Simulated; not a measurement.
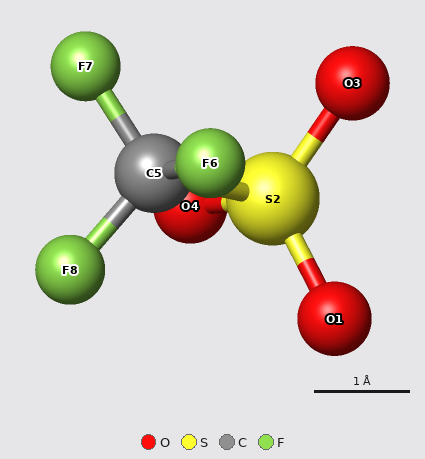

**Figure 1.** The structure (ball-and-stick view, seen at a tilt; atoms are numbered from 1 in the order of the input).

# Single-point calculation of CF₃O₃S (charge −1)

CF₃O₃S, charge −1, computed with PBE0/def2-SVP, RKS, dispersion D4.

The geometry was optimised with B3LYP/def2-SVP.

The input
```yaml
basis:
  gaussian:
    orbitals: def2-SVP
crystal:
  periodic: [false, false, false]
  atoms:
    - symbol: O
      position_ang: [-0.469116, -1.824424, 0.547373]
    - symbol: S
      position_ang: [0.523378, -0.869978, 0.007986]
    - symbol: O
      position_ang: [1.653440, -0.544221, 0.904532]
    - symbol: O
      position_ang: [0.865924, -1.039350, -1.420625]
    - symbol: C
      position_ang: [-0.447996, 0.744682, -0.006838]
    - symbol: F
      position_ang: [-0.865057, 1.094963, 1.226093]
    - symbol: F
      position_ang: [0.287008, 1.772427, -0.476150]
    - symbol: F
      position_ang: [-1.547582, 0.665931, -0.782372]
hamiltonian:
  xc: pbe0
  dispersion: d4
total_charge: -1
```

Hardware: 8 threads of Arm Neoverse V2, 24 GiB of memory available, shared host.

Launched with:
```bash
dft run molecule.yaml --threads 8 --pin off --max-ram 17400MiB --events-out events.jsonl --progress --plain --runs-dir runs
```

The program's output
```
Functional definition: PBE0
  name "PBE0"
  parameter a = 0.25
  parameter kappa = 0.804
  parameter beta = 0.06672455060314922
  exchange = (1 - a)*pbe_x(kappa = kappa, mu = beta*pi^2/3) + a*exact_x
  correlation = pbe_c(beta = beta)
1073 factors; integrals over basis functions are off by at most 1.1e-3 eV
mean field evaluation 1: about -26118.3736 eV, gradient 8.0e1 eV
mean field evaluation 2: about -26087.5758 eV, gradient 1.6e2 eV
mean field evaluation 4: about -26129.6963 eV, gradient 2.7e0 eV
mean field evaluation 8: about -26129.9734 eV, gradient 1.9e-1 eV
mean field evaluation 16: about -26129.9733 eV, gradient 9.4e-5 eV
mean field -26129.97327536 eV, -960.2588063375 hartree, gradient 4.6e-5 eV, S^2 0.000000; 0 other end points of the search recorded, 0 dependent functions left out
reference -26129.97328502 eV, -960.2588066925 hartree; 37, 37 occupied and 79, 79 virtual orbitals, 1073 factors
Total energy: -26130.18095401 eV, -960.2664383869 hartree
```

Key numbers

```tsv
quantity	value
outcome	converged
total energy	−960.266438 hartree
SCF energy	−960.258807 hartree
dispersion energy	−0.007632 hartree
basis functions	116
SCF solution under orbital rotations	stable
wall time	0.72 s (CPU time 4.7 s)
peak memory	0.27 GiB
```
